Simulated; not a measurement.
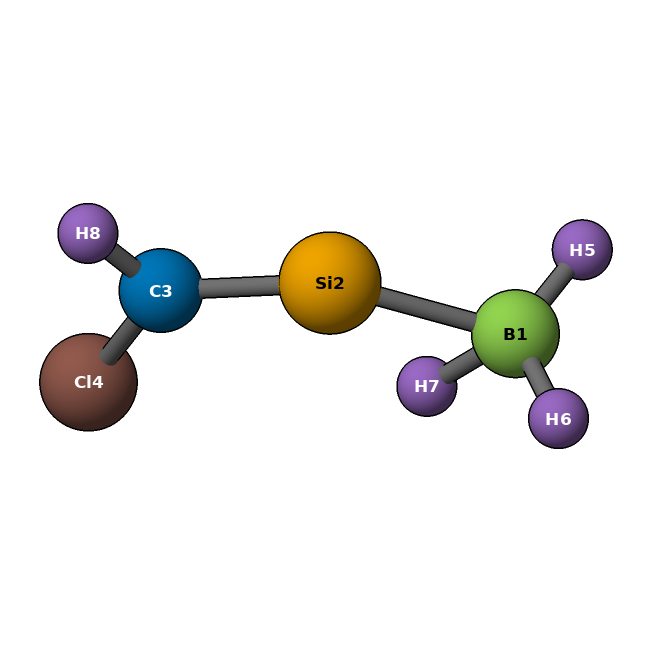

The questions are on Mulliken charges. The computed structure is the end point of a PBE0-D4/def2-TZVP optimisation. No frequency run is at hand to confirm it as a minimum. Method: RKS PBE0-D4/def2-TZVP.

Q: Which atom carries the highest charge (most positive or least negative)?

A: Si2 (0.23 e).

Q: And the lowest?

A: C3 (−0.27 e).

List the Mulliken charges.

```json
{"atom": "B1", "value (e)": "−0.25"}
{"atom": "Si2", "value (e)": "0.23"}
{"atom": "C3", "value (e)": "−0.27"}
{"atom": "Cl4", "value (e)": "−0.07"}
{"atom": "H5", "value (e)": "0.05"}
{"atom": "H6", "value (e)": "0.05"}
{"atom": "H7", "value (e)": "0.10"}
{"atom": "H8", "value (e)": "0.17"}
```

Mulliken values depend strongly on the basis set and can even reverse the polarity of a bond.

The PBE0-D4/def2-TZVP run behind this (8 atoms in its input) needed 69 s (wall time) on 2 threads of Arm Neoverse V2. The host was shared with other jobs. The program was a development build.
